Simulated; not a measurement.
# States layer by layer in Cs/Ta(110)

The density of states of Cs/Ta(110), projected onto the atoms of each layer (PBE, 6 × 6 k-points in the plane). Symbols along the top name the layers, the dashed line is the Fermi level. The brightest or darkest 1 % of values share one colour.

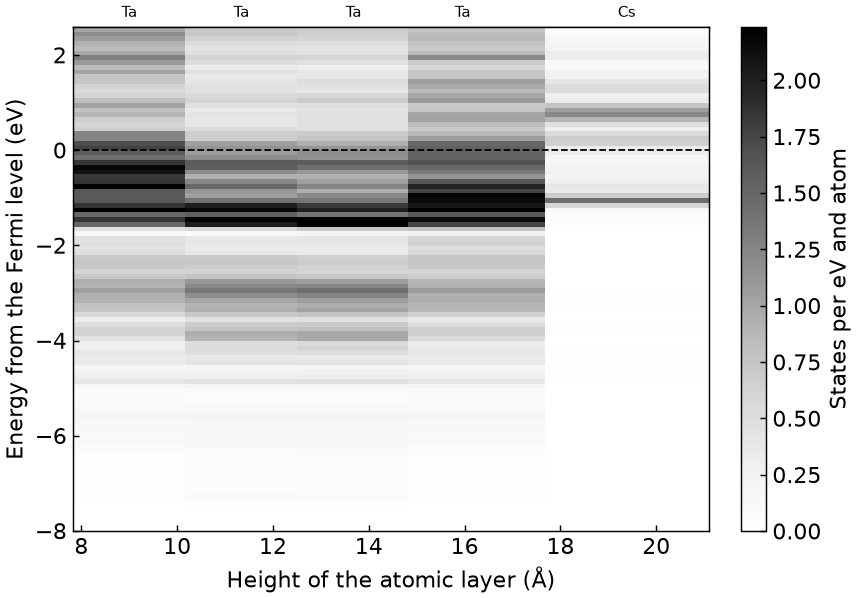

Within 1 eV of the Fermi level the Ta layer at 9.0 Å has the most states, 1.45 per eV and atom, and the Cs layer at 19.4 Å (one atom a cell, where full layers have four) the fewest, 0.50. There is one Cs atom to 31.0 Å² of surface. Cs sits on the upper face alone, in hollows; whether it would rather sit elsewhere isn't told here. The lower face is bare. Only some of the empty bands were computed, so the map stops below the last of them and may lack states near its top. Spin–orbit coupling is left out.

The run (relaxation of atoms and DOS, PBE, CsTa16, 17 atoms, k-mesh 6×6×1, cutoff 420 eV) took 13 min on 4 threads of Arm Neoverse V1, shared host.
